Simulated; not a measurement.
# NH3···HCN (SMILES N.C#N): what the fields show

```yaml
atoms:
  - { symbol: N, position_ang: [-0.0453, -0.1272, -1.1798] }
  - { symbol: H, position_ang: [-0.2182, 0.7548, -1.6479] }
  - { symbol: H, position_ang: [0.8219, -0.4957, -1.5528] }
  - { symbol: H, position_ang: [-0.7829, -0.7622, -1.4624] }
  - { symbol: C, position_ang: [0.0663, 0.1862, 1.7263] }
  - { symbol: N, position_ang: [0.1101, 0.3090, 2.8661] }
  - { symbol: H, position_ang: [0.0247, 0.0695, 0.6429] }
```

Geometry: rigid move from PBE0-D4/def2-TZVP.

Computed with an electronic-structure code, RKS PBE0-D4/def2-TZVPPD.

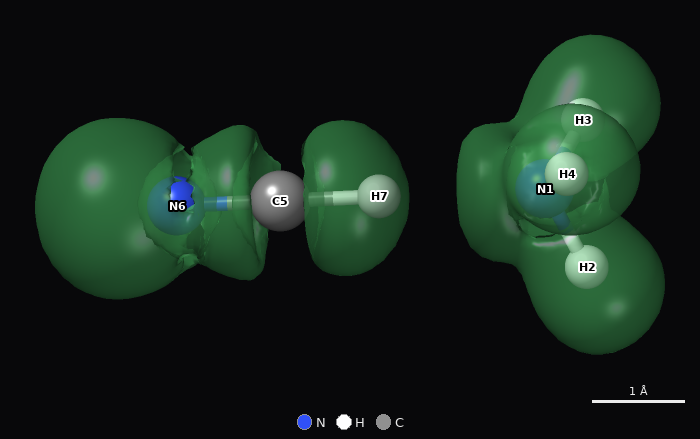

Figure 1. Isosurface of the ELF at 0.75 (green), seen at a tilt. Core shells and regions of very low density are left out.

Identify the bonds, lone pairs and shells in this picture.

The surface consists of one region on N in which the atom's valence shell and bonds are merged, one joined region spread over several atoms (C, H), in which their bonds and any lone pairs are merged and one joined region spread over several atoms (H, N), in which their bonds and any lone pairs are merged.


N1···H7 (1.83 Å): the ELF dips to about 0.20 between them. C–N (1.15 Å): the ELF peaks at about 0.90 between the atoms; a short, multiple covalent bond.

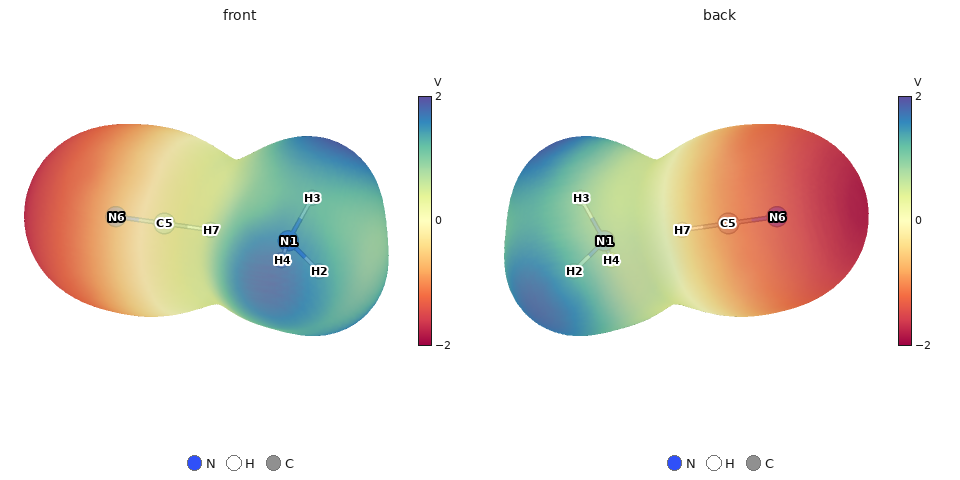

Figure 2. The electrostatic potential painted on the density surface at 0.001 e/bohr³, seen from the front and from behind; the colour scale runs from red (negative) to blue (positive).

Which sites attract a positive test charge, and which a negative one?

A positive charge is drawn to the negative regions and a negative charge to the positive ones. The most negative region (about −1.9 V) lies over N6, the most positive (about +1.8 V) over H2, H3 and H4. N6 is a likely acceptor of a hydrogen bond.

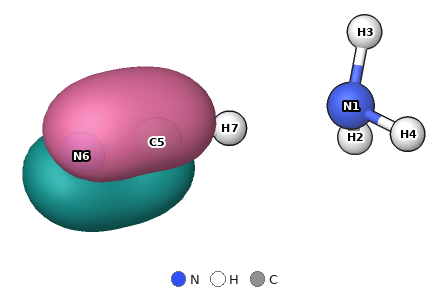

Figure 3. The HOMO−1 at ±0.2 Å⁻³ᐟ² (teal and pink are the two phases), seen at a tilt.

Describe this orbital and give its energy.

It lies mainly on N6 (about 55 %) and C5 (about 45 %); π-bonding across N6–C5. It is one of a degenerate set, so its orientation is arbitrary. Its energy is −9.49 eV.

Timing: the PBE0-D4/def2-TZVPPD run behind this (7 atoms in its input) took 1.8 s of wall time on 2 threads of Arm Neoverse V1. Command: `dft run in.yaml --threads 2 --pin off --events-out ev --progress --plain --max-ram 5222MiB`. The host was shared, so the time is rough. The program was a development build.
